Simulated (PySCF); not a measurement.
# C₄H₇B: core binding energies at several levels of theory, part 2 of 3

PySCF 2.14.0. Atoms count from 0. Earlier steps stand in the parts before.

## (5) Core-electron binding energies: PBE0, X2C

What the job is given:

```
{"job": {"kind": "xps", "xc": "PBE0"}, "charge": 0, "multiplicity": 1}
B      1.629732    -0.097461     0.494128
C      0.175267    -0.275178    -0.013823
C     -1.064698     0.042105     0.791455
C     -1.610158     0.798708    -0.172938
C     -0.471798     0.591244    -1.142777
H      1.913511    -0.347668     1.644290
H      2.516416     0.194116    -0.278135
H      0.237645    -1.356856    -0.302520
H     -1.371594    -0.237439     1.803212
H     -2.534891     1.377936    -0.241215
H     -0.720582     0.045914    -2.068339
H      0.098647     1.494897    -1.415111
```

With the program's defaults for keys left out, this is: delta-SCF UKS PBE0, pcX-2 on the ionised atom, pcseg-1 elsewhere, spin-free X2C.

Standard output:

```text
ground state, core basis on atom 0 (B), 136 functions
  cycle   1  E = -181.18253180  |g| = 2.86e-01
  cycle   2  E = -181.18063971  |g| = 3.11e-01
  cycle   3  E = -181.20648629  |g| = 3.33e-02
  cycle   4  E = -181.20673925  |g| = 1.10e-02
  cycle   5  E = -181.20677178  |g| = 3.40e-03
  cycle   6  E = -181.20677409  |g| = 1.55e-03
  cycle   7  E = -181.20677447  |g| = 2.84e-04
  E(ground) = -181.20683619 Eh
hole in B 1s of atom 0
  cycle   1  E = -173.60380235  |g| = 1.15e+00
  cycle   2  E = -172.01135030  |g| = 1.81e+00
  cycle   3  E = -173.79806127  |g| = 5.84e-01
  cycle   4  E = -174.00070740  |g| = 1.48e-01
  cycle   5  E = -174.01415653  |g| = 5.94e-02
  cycle   6  E = -174.01635815  |g| = 2.83e-02
  cycle   7  E = -174.01699147  |g| = 2.25e-02
  cycle   8  E = -174.01751828  |g| = 1.90e-02
  cycle   9  E = -174.01827110  |g| = 1.59e-02
  cycle  10  E = -174.01862677  |g| = 9.80e-03
  cycle  11  E = -174.01868918  |g| = 2.94e-03
  cycle  12  E = -174.01869016  |g| = 2.86e-03
  cycle  13  E = -174.01870040  |g| = 4.55e-04
  E(ion) = -174.01872322 Eh   <S^2> = 1.0734   hole on atom = 1.000   binding energy = 195.599 eV
ground state, core basis on atom 1 (C), 136 functions
  cycle   1  E = -181.21545102  |g| = 5.91e-02
  cycle   2  E = -181.21542397  |g| = 1.99e-02
  cycle   3  E = -181.21542142  |g| = 2.00e-02
  cycle   4  E = -181.21551869  |g| = 3.08e-03
  cycle   5  E = -181.21552180  |g| = 3.14e-04
  E(ground) = -181.21566978 Eh
hole in C 1s of atom 1
  cycle   1  E = -169.99357566  |g| = 1.52e+00
  cycle   2  E = -169.46270468  |g| = 1.74e+00
  cycle   3  E = -170.51839151  |g| = 2.99e-01
  cycle   4  E = -170.54475735  |g| = 1.59e-01
  cycle   5  E = -170.55729059  |g| = 3.95e-02
  cycle   6  E = -170.55803507  |g| = 6.32e-03
  cycle   7  E = -170.55805913  |g| = 2.56e-03
  cycle   8  E = -170.55806568  |g| = 9.27e-04
  cycle   9  E = -170.55806707  |g| = 3.32e-04
  E(ion) = -170.55819249 Eh   <S^2> = 0.7640   hole on atom = 1.000   binding energy = 290.005 eV
ground state, core basis on atom 2 (C), 136 functions
  cycle   1  E = -181.21693487  |g| = 5.99e-02
  cycle   2  E = -181.21689879  |g| = 2.12e-02
  cycle   3  E = -181.21689473  |g| = 2.15e-02
  cycle   4  E = -181.21700312  |g| = 3.97e-03
  cycle   5  E = -181.21700791  |g| = 2.04e-04
  E(ground) = -181.21700320 Eh
hole in C 1s of atom 2
  cycle   1  E = -169.99207769  |g| = 1.52e+00
  cycle   2  E = -169.35388230  |g| = 1.81e+00
  cycle   3  E = -170.50482844  |g| = 3.61e-01
  cycle   4  E = -170.54842940  |g| = 1.80e-01
  cycle   5  E = -170.56399752  |g| = 3.87e-02
  cycle   6  E = -170.56483852  |g| = 8.11e-03
  cycle   7  E = -170.56492182  |g| = 4.98e-03
  cycle   8  E = -170.56497396  |g| = 2.74e-03
  cycle   9  E = -170.56500841  |g| = 1.36e-03
  cycle  10  E = -170.56501354  |g| = 4.86e-04
  E(ion) = -170.56494609 Eh   <S^2> = 0.7882   hole on atom = 1.000   binding energy = 289.857 eV
ground state, core basis on atom 3 (C), 136 functions
  cycle   1  E = -181.21708912  |g| = 6.06e-02
  cycle   2  E = -181.21689587  |g| = 3.38e-02
  cycle   3  E = -181.21688482  |g| = 3.42e-02
  cycle   4  E = -181.21718249  |g| = 1.03e-03
  cycle   5  E = -181.21718332  |g| = 2.33e-04
  E(ground) = -181.21717858 Eh
hole in C 1s of atom 3
  cycle   1  E = -169.99511088  |g| = 1.52e+00
  cycle   2  E = -169.36427324  |g| = 1.80e+00
  cycle   3  E = -170.51196888  |g| = 3.45e-01
  cycle   4  E = -170.55534886  |g| = 1.58e-01
  cycle   5  E = -170.56732396  |g| = 3.72e-02
  cycle   6  E = -170.56807633  |g| = 8.18e-03
  cycle   7  E = -170.56814593  |g| = 4.83e-03
  cycle   8  E = -170.56818532  |g| = 2.54e-03
  cycle   9  E = -170.56821017  |g| = 1.40e-03
  cycle  10  E = -170.56821425  |g| = 4.77e-04
  E(ion) = -170.56818816 Eh   <S^2> = 0.7834   hole on atom = 1.000   binding energy = 289.774 eV
ground state, core basis on atom 4 (C), 136 functions
  cycle   1  E = -181.21568984  |g| = 5.88e-02
  cycle   2  E = -181.21567015  |g| = 1.75e-02
  cycle   3  E = -181.21566289  |g| = 1.82e-02
  cycle   4  E = -181.21574151  |g| = 2.95e-03
  cycle   5  E = -181.21574399  |g| = 1.90e-04
  E(ground) = -181.21572837 Eh
hole in C 1s of atom 4
  cycle   1  E = -169.98781836  |g| = 1.52e+00
  cycle   2  E = -169.48844603  |g| = 1.71e+00
  cycle   3  E = -170.51178780  |g| = 2.89e-01
  cycle   4  E = -170.53704006  |g| = 1.49e-01
  cycle   5  E = -170.54810724  |g| = 3.89e-02
  cycle   6  E = -170.54884355  |g| = 5.78e-03
  cycle   7  E = -170.54886614  |g| = 2.56e-03
  cycle   8  E = -170.54887244  |g| = 1.08e-03
  cycle   9  E = -170.54887429  |g| = 3.69e-04
  E(ion) = -170.54891365 Eh   <S^2> = 0.7646   hole on atom = 1.000   binding energy = 290.259 eV
```

Wall time 29 s (1 thread of Arm Neoverse V1, shared host); peak memory 0.51 GiB.

The holes in one table. −ε is the ground-state orbital energy:

```
     hole  stands for                 environment          ΔSCF (eV)  −ε (eV)   ⟨S²⟩
B1s on B0          B0      boron bonded to C, 2 H  195.60 (doubtful)    184.8  1.073
C1s on C1          C1  allylic sp3 CH bonded to B             290.00    278.4  0.764
C1s on C2          C2                   alkene CH             289.86    278.5  0.788
C1s on C3          C3                   alkene CH             289.77    278.4  0.783
C1s on C4          C4             allylic sp3 CH2             290.26    278.5  0.765
```

Doubtful: the ion did not converge, its hole moved, or its ⟨S²⟩ is well above 0.75.

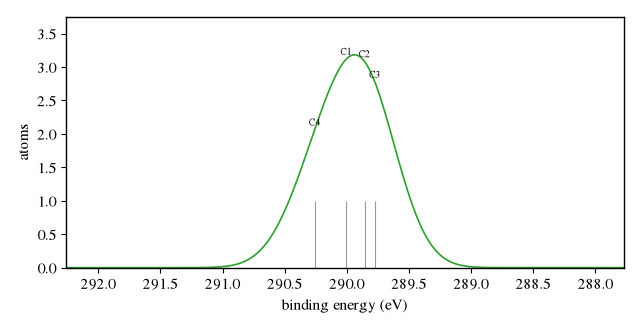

The C1s photoelectron lines, weighted by the number of atoms. Lines are broadened to a width of 0.60 eV (Gaussian).

## (6) Core-electron binding energies: PBE, X2C

Same as in step 5 but for these lines:

```diff
@@ -1,2 +1,2 @@
-{"job": {"kind": "xps", "xc": "PBE0"}, "charge": 0, "multiplicity": 1}
+{"job": {"kind": "xps", "xc": "PBE"}, "charge": 0, "multiplicity": 1}
 B      1.629732    -0.097461     0.494128
```

Level: delta-SCF UKS PBE, pcX-2 on the ionised atom, pcseg-1 elsewhere, spin-free X2C.

Standard output:

```text
ground state, core basis on atom 0 (B), 136 functions
  cycle   1  E = -181.12272090  |g| = 4.29e-01
  cycle   2  E = -181.05155395  |g| = 6.76e-01
  cycle   3  E = -181.17798274  |g| = 6.51e-02
  cycle   4  E = -181.17907625  |g| = 2.22e-02
  cycle   5  E = -181.17918198  |g| = 1.16e-02
  cycle   6  E = -181.17921096  |g| = 5.53e-03
  cycle   7  E = -181.17921946  |g| = 7.16e-04
  cycle   8  E = -181.17921905  |g| = 2.00e-04
  E(ground) = -181.17928904 Eh
hole in B 1s of atom 0
  cycle   1  E = -173.58664261  |g| = 1.16e+00
  cycle   2  E = -171.44475257  |g| = 2.11e+00
  cycle   3  E = -173.75367237  |g| = 6.29e-01
  cycle   4  E = -173.77699577  |g| = 5.65e-01
  cycle   5  E = -173.97658782  |g| = 1.98e-01
  cycle   6  E = -173.94502835  |g| = 2.91e-01
  cycle   7  E = -173.98567852  |g| = 1.82e-01
  cycle   8  E = -174.00733664  |g| = 8.35e-02
  cycle   9  E = -174.00984051  |g| = 6.01e-02
  cycle  10  E = -174.01222729  |g| = 2.57e-02
  cycle  11  E = -174.01262855  |g| = 1.26e-02
  cycle  12  E = -174.01269460  |g| = 8.33e-03
  cycle  13  E = -174.01272674  |g| = 5.22e-03
  cycle  14  E = -174.01274509  |g| = 2.00e-03
  cycle  15  E = -174.01274772  |g| = 5.00e-04
  cycle  16  E = -174.01274799  |g| = 1.36e-04
  E(ion) = -174.01276567 Eh   <S^2> = 1.0803   hole on atom = 1.000   binding energy = 195.011 eV
ground state, core basis on atom 1 (C), 136 functions
  cycle   1  E = -181.18677315  |g| = 7.35e-02
  cycle   2  E = -181.18658769  |g| = 3.31e-02
  cycle   3  E = -181.18634456  |g| = 4.48e-02
  cycle   4  E = -181.18682934  |g| = 1.24e-02
  cycle   5  E = -181.18687045  |g| = 9.97e-04
  cycle   6  E = -181.18687072  |g| = 1.88e-04
  E(ground) = -181.18704569 Eh
hole in C 1s of atom 1
  cycle   1  E = -169.97525656  |g| = 1.53e+00
  cycle   2  E = -168.75250113  |g| = 2.20e+00
  cycle   3  E = -170.45050522  |g| = 4.36e-01
  cycle   4  E = -170.44668554  |g| = 4.09e-01
  cycle   5  E = -170.53752154  |g| = 8.47e-02
  cycle   6  E = -170.54088453  |g| = 1.69e-02
  cycle   7  E = -170.54102906  |g| = 5.13e-03
  cycle   8  E = -170.54104205  |g| = 9.34e-04
  cycle   9  E = -170.54104265  |g| = 3.07e-04
  E(ion) = -170.54119233 Eh   <S^2> = 0.7613   hole on atom = 1.000   binding energy = 289.688 eV
ground state, core basis on atom 2 (C), 136 functions
  cycle   1  E = -181.18834921  |g| = 7.45e-02
  cycle   2  E = -181.18805465  |g| = 3.93e-02
  cycle   3  E = -181.18755329  |g| = 5.84e-02
  cycle   4  E = -181.18840152  |g| = 1.27e-02
  cycle   5  E = -181.18844488  |g| = 6.20e-04
  cycle   6  E = -181.18844532  |g| = 1.44e-04
  E(ground) = -181.18841631 Eh
hole in C 1s of atom 2
  cycle   1  E = -169.97692911  |g| = 1.53e+00
  cycle   2  E = -168.59677676  |g| = 2.25e+00
  cycle   3  E = -170.44378501  |g| = 4.68e-01
  cycle   4  E = -170.49441895  |g| = 3.21e-01
  cycle   5  E = -170.54318421  |g| = 1.08e-01
  cycle   6  E = -170.54941330  |g| = 2.58e-02
  cycle   7  E = -170.54974593  |g| = 8.58e-03
  cycle   8  E = -170.54978639  |g| = 1.86e-03
  cycle   9  E = -170.54979045  |g| = 8.20e-04
  cycle  10  E = -170.54979122  |g| = 5.44e-04
  cycle  11  E = -170.54979132  |g| = 2.27e-04
  E(ion) = -170.54968162 Eh   <S^2> = 0.7738   hole on atom = 1.000   binding energy = 289.495 eV
ground state, core basis on atom 3 (C), 136 functions
  cycle   1  E = -181.18840607  |g| = 7.54e-02
  cycle   2  E = -181.18757749  |g| = 6.04e-02
  cycle   3  E = -181.18713190  |g| = 7.23e-02
  cycle   4  E = -181.18853658  |g| = 5.18e-03
  cycle   5  E = -181.18854363  |g| = 6.43e-04
  cycle   6  E = -181.18854355  |g| = 1.54e-04
  E(ground) = -181.18853532 Eh
hole in C 1s of atom 3
  cycle   1  E = -169.97970540  |g| = 1.53e+00
  cycle   2  E = -168.48772051  |g| = 2.28e+00
  cycle   3  E = -170.44745299  |g| = 4.41e-01
  cycle   4  E = -170.49244912  |g| = 3.19e-01
  cycle   5  E = -170.54789984  |g| = 9.88e-02
  cycle   6  E = -170.55200903  |g| = 3.30e-02
  cycle   7  E = -170.55251930  |g| = 1.30e-02
  cycle   8  E = -170.55260996  |g| = 2.56e-03
  cycle   9  E = -170.55261514  |g| = 7.81e-04
  cycle  10  E = -170.55261562  |g| = 4.43e-04
  E(ion) = -170.55258461 Eh   <S^2> = 0.7715   hole on atom = 1.000   binding energy = 289.419 eV
ground state, core basis on atom 4 (C), 136 functions
  cycle   1  E = -181.18714287  |g| = 7.29e-02
  cycle   2  E = -181.18703209  |g| = 2.67e-02
  cycle   3  E = -181.18685792  |g| = 3.72e-02
  cycle   4  E = -181.18718366  |g| = 8.66e-03
  cycle   5  E = -181.18720437  |g| = 4.98e-04
  cycle   6  E = -181.18720358  |g| = 1.54e-04
  E(ground) = -181.18718072 Eh
hole in C 1s of atom 4
  cycle   1  E = -169.97088651  |g| = 1.53e+00
  cycle   2  E = -168.73115152  |g| = 2.19e+00
  cycle   3  E = -170.44802001  |g| = 4.20e-01
  cycle   4  E = -170.44889119  |g| = 3.86e-01
  cycle   5  E = -170.52869602  |g| = 9.42e-02
  cycle   6  E = -170.53294454  |g| = 2.21e-02
  cycle   7  E = -170.53317313  |g| = 6.01e-03
  cycle   8  E = -170.53319122  |g| = 1.65e-03
  cycle   9  E = -170.53319267  |g| = 4.09e-04
  E(ion) = -170.53324805 Eh   <S^2> = 0.7616   hole on atom = 1.000   binding energy = 289.908 eV
```

Wall time 19 s (1 thread of Arm Neoverse V1, shared host); peak memory 0.5 GiB.

Binding energies by hole, beside the orbital energy of the ground state; the difference holds orbital relaxation and, for a density functional, its self-interaction error:

```
     hole  stands for                 environment          ΔSCF (eV)  −ε (eV)   ⟨S²⟩
B1s on B0          B0      boron bonded to C, 2 H  195.01 (doubtful)    177.2  1.080
C1s on C1          C1  allylic sp3 CH bonded to B             289.69    269.2  0.761
C1s on C2          C2                   alkene CH             289.49    269.2  0.774
C1s on C3          C3                   alkene CH             289.42    269.1  0.772
C1s on C4          C4             allylic sp3 CH2             289.91    269.3  0.762
```

Doubtful: the ion did not converge, its hole moved, or its ⟨S²⟩ is well above 0.75.

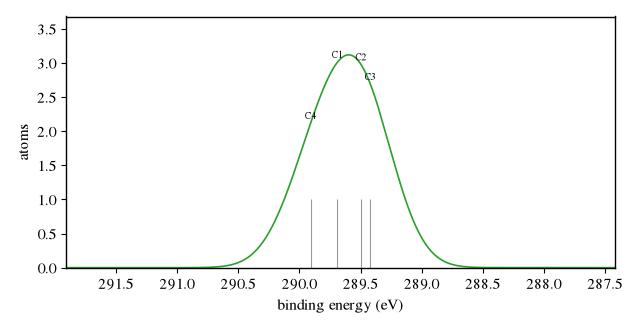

The C1s photoelectron lines, weighted by the number of atoms. Lines are broadened to a width of 0.60 eV (Gaussian).

## (7) Core holes by ΔSCF: HF, X2C

Same as in step 6 but for these lines:

```diff
@@ -1,2 +1,2 @@
-{"job": {"kind": "xps", "xc": "PBE"}, "charge": 0, "multiplicity": 1}
+{"job": {"kind": "xps", "xc": "HF"}, "charge": 0, "multiplicity": 1}
 B      1.629732    -0.097461     0.494128
```

Method: delta-SCF UKS HF, pcX-2 on the ionised atom, pcseg-1 elsewhere, spin-free X2C.

Standard output:

```text
ground state, core basis on atom 0 (B), 136 functions
  cycle   1  E = -180.10968965  |g| = 3.73e-01
  cycle   2  E = -180.16555464  |g| = 1.13e-01
  cycle   3  E = -180.17026632  |g| = 4.57e-02
  cycle   4  E = -180.17093342  |g| = 6.85e-03
  cycle   5  E = -180.17095812  |g| = 1.81e-03
  cycle   6  E = -180.17096082  |g| = 6.00e-04
  cycle   7  E = -180.17096102  |g| = 2.20e-04
  E(ground) = -180.17096102 Eh
hole in B 1s of atom 0
  cycle   1  E = -172.56590603  |g| = 1.14e+00
  cycle   2  E = -172.74585985  |g| = 6.25e-01
  cycle   3  E = -172.93299998  |g| = 2.07e-01
  cycle   4  E = -172.95608654  |g| = 4.30e-02
  cycle   5  E = -172.95887513  |g| = 2.32e-02
  cycle   6  E = -172.96054154  |g| = 1.04e-02
  cycle   7  E = -172.96106770  |g| = 4.89e-03
  cycle   8  E = -172.96115830  |g| = 3.04e-03
  cycle   9  E = -172.96119613  |g| = 2.15e-03
  cycle  10  E = -172.96121943  |g| = 1.57e-03
  cycle  11  E = -172.96123469  |g| = 1.26e-03
  cycle  12  E = -172.96124547  |g| = 1.08e-03
  cycle  13  E = -172.96125573  |g| = 9.60e-04
  cycle  14  E = -172.96126422  |g| = 9.02e-04
  cycle  15  E = -172.96127575  |g| = 8.48e-04
  cycle  16  E = -172.96129435  |g| = 7.58e-04
  cycle  17  E = -172.96131786  |g| = 5.91e-04
  cycle  18  E = -172.96133523  |g| = 3.07e-04
  E(ion) = -172.96133523 Eh   <S^2> = 0.8079   hole on atom = 1.000   binding energy = 196.184 eV
ground state, core basis on atom 1 (C), 136 functions
  cycle   1  E = -180.18216125  |g| = 3.01e-02
  cycle   2  E = -180.18228757  |g| = 6.13e-03
  cycle   3  E = -180.18229701  |g| = 2.87e-03
  cycle   4  E = -180.18229933  |g| = 4.98e-04
  E(ground) = -180.18229933 Eh
hole in C 1s of atom 1
  cycle   1  E = -168.95810366  |g| = 1.50e+00
  cycle   2  E = -169.28148085  |g| = 8.38e-01
  cycle   3  E = -169.51626881  |g| = 1.19e-01
  cycle   4  E = -169.52251532  |g| = 2.64e-02
  cycle   5  E = -169.52312810  |g| = 1.63e-02
  cycle   6  E = -169.52354195  |g| = 9.74e-03
  cycle   7  E = -169.52381288  |g| = 3.64e-03
  cycle   8  E = -169.52385554  |g| = 2.22e-03
  cycle   9  E = -169.52387154  |g| = 2.01e-03
  cycle  10  E = -169.52388892  |g| = 1.97e-03
  cycle  11  E = -169.52390811  |g| = 1.96e-03
  cycle  12  E = -169.52393266  |g| = 1.95e-03
  cycle  13  E = -169.52397948  |g| = 1.94e-03
  cycle  14  E = -169.52431779  |g| = 1.64e-03
  cycle  15  E = -169.52415287  |g| = 1.96e-03
  cycle  16  E = -169.52428946  |g| = 2.47e-03
  cycle  17  E = -169.52428879  |g| = 1.51e-03
  cycle  18  E = -169.52435689  |g| = 3.80e-04
  cycle  19  E = -169.52436046  |g| = 1.11e-04
  E(ion) = -169.52436046 Eh   <S^2> = 0.8726   hole on atom = 1.000   binding energy = 290.017 eV
ground state, core basis on atom 2 (C), 136 functions
  cycle   1  E = -180.18328209  |g| = 2.85e-02
  cycle   2  E = -180.18338225  |g| = 5.41e-03
  cycle   3  E = -180.18339013  |g| = 2.44e-03
  cycle   4  E = -180.18339171  |g| = 3.99e-04
  E(ground) = -180.18339171 Eh
hole in C 1s of atom 2
  cycle   1  E = -168.94700231  |g| = 1.50e+00
  cycle   2  E = -169.23118932  |g| = 9.24e-01
  cycle   3  E = -169.51544397  |g| = 1.35e-01
  cycle   4  E = -169.52464734  |g| = 4.01e-02
  cycle   5  E = -169.52607561  |g| = 2.35e-02
  cycle   6  E = -169.52758234  |g| = 1.72e-02
  cycle   7  E = -169.52909697  |g| = 1.33e-02
  cycle   8  E = -169.53044204  |g| = 9.10e-03
  cycle   9  E = -169.53127017  |g| = 3.79e-03
  cycle  10  E = -169.53134143  |g| = 1.29e-03
  cycle  11  E = -169.53134733  |g| = 3.96e-04
  E(ion) = -169.53134733 Eh   <S^2> = 0.9980   hole on atom = 1.000   binding energy = 289.857 eV
ground state, core basis on atom 3 (C), 136 functions
  cycle   1  E = -180.18361800  |g| = 2.75e-02
  cycle   2  E = -180.18369503  |g| = 6.68e-03
  cycle   3  E = -180.18370365  |g| = 3.77e-03
  cycle   4  E = -180.18370699  |g| = 3.01e-04
  E(ground) = -180.18370699 Eh
hole in C 1s of atom 3
  cycle   1  E = -168.95088905  |g| = 1.50e+00
  cycle   2  E = -169.24110408  |g| = 9.16e-01
  cycle   3  E = -169.51983264  |g| = 1.32e-01
  cycle   4  E = -169.52870437  |g| = 3.92e-02
  cycle   5  E = -169.53007305  |g| = 2.28e-02
  cycle   6  E = -169.53144954  |g| = 1.59e-02
  cycle   7  E = -169.53266907  |g| = 1.17e-02
  cycle   8  E = -169.53363415  |g| = 7.58e-03
  cycle   9  E = -169.53417957  |g| = 2.92e-03
  cycle  10  E = -169.53422673  |g| = 1.04e-03
  cycle  11  E = -169.53423040  |g| = 3.78e-04
  E(ion) = -169.53423040 Eh   <S^2> = 0.9503   hole on atom = 1.000   binding energy = 289.787 eV
ground state, core basis on atom 4 (C), 136 functions
  cycle   1  E = -180.18191216  |g| = 2.73e-02
  cycle   2  E = -180.18199870  |g| = 4.82e-03
  cycle   3  E = -180.18200506  |g| = 2.26e-03
  cycle   4  E = -180.18200639  |g| = 3.90e-04
  E(ground) = -180.18200639 Eh
hole in C 1s of atom 4
  cycle   1  E = -168.94540813  |g| = 1.50e+00
  cycle   2  E = -169.27768860  |g| = 8.21e-01
  cycle   3  E = -169.50073493  |g| = 1.15e-01
  cycle   4  E = -169.50666766  |g| = 2.68e-02
  cycle   5  E = -169.50732630  |g| = 1.70e-02
  cycle   6  E = -169.50779867  |g| = 1.03e-02
  cycle   7  E = -169.50810919  |g| = 3.81e-03
  cycle   8  E = -169.50815795  |g| = 2.36e-03
  cycle   9  E = -169.50817592  |g| = 2.19e-03
  cycle  10  E = -169.50819591  |g| = 2.14e-03
  cycle  11  E = -169.50822917  |g| = 2.12e-03
  cycle  12  E = -169.50834593  |g| = 2.01e-03
  cycle  13  E = -169.50860540  |g| = 1.49e-03
  cycle  14  E = -169.50863019  |g| = 8.48e-04
  cycle  15  E = -169.50864836  |g| = 6.94e-04
  cycle  16  E = -169.50864025  |g| = 7.69e-04
  cycle  17  E = -169.50865290  |g| = 7.36e-05
  E(ion) = -169.50865290 Eh   <S^2> = 0.8725   hole on atom = 1.000   binding energy = 290.437 eV
```

Wall time 18 s (1 thread of Arm Neoverse V1, shared host); peak memory 0.5 GiB.

Binding energies by hole, beside the orbital energy of the ground state; the difference holds orbital relaxation and, for a density functional, its self-interaction error:

```
     hole  stands for                 environment          ΔSCF (eV)  −ε (eV)   ⟨S²⟩
B1s on B0          B0      boron bonded to C, 2 H             196.18    206.9  0.808
C1s on C1          C1  allylic sp3 CH bonded to B  290.02 (doubtful)    305.4  0.873
C1s on C2          C2                   alkene CH  289.86 (doubtful)    305.8  0.998
C1s on C3          C3                   alkene CH  289.79 (doubtful)    305.7  0.950
C1s on C4          C4             allylic sp3 CH2  290.44 (doubtful)    305.8  0.873
```

Doubtful: the ion did not converge, its hole moved, or its ⟨S²⟩ is well above 0.75.

(Part 2 of 3 ends here.)
